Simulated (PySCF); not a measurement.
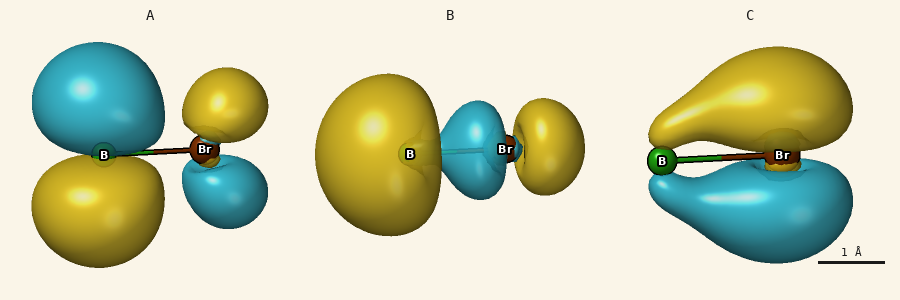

Figure. BBr. Three frontier orbitals, each drawn at the value that holds 80 % of its norm (yellow and cyan are the two phases), in no order; of a degenerate pair one member is drawn.

The calculation used PySCF 2.14.0, PBE0/def2-TZVPP, non-relativistic Hamiltonian with scalar-relativistic core potentials where named, at a bond length of 1.899 Å.

Q: Name the orbitals and rank them from lowest to highest energy.

A: Orbital C: π, occupied, −9.95 eV; mainly on Br (90 %).
Orbital B: σ, occupied, −7.42 eV; mainly on B (85 %).
Orbital A: π, empty, −2.12 eV; mainly on B (85 %).
